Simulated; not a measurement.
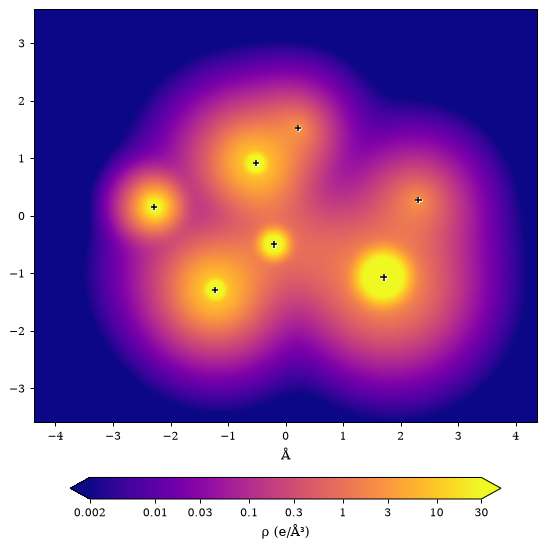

The total electron density on a plane through atoms (crosses mark nuclei in the plane).

Method: isolated molecule in a Gaussian basis; Kohn-Sham density functional theory, functional PBE0.

Candidates:
A. BH2LiO2Se
B. C3H8Cl2Ge
C. CGeOS

Q: Which candidate gave the map?

A: Candidate A: BH2LiO2Se on the molecular plane, which holds B, Li, O, Se and H. B–O (1.29 Å): the density is about 2.5 e/Å³ at the midpoint. Li–O (1.79 Å): the density is about 0.58 e/Å³ at the midpoint.

Time and hardware: 3 timed runs behind this took 6 to 22 s of wall time each, on 1 to 2 threads of Intel Xeon Platinum 8259CL (Skylake/Cascade Lake) or Intel Xeon Platinum 8488C (Sapphire Rapids). Shared hosts; development build.
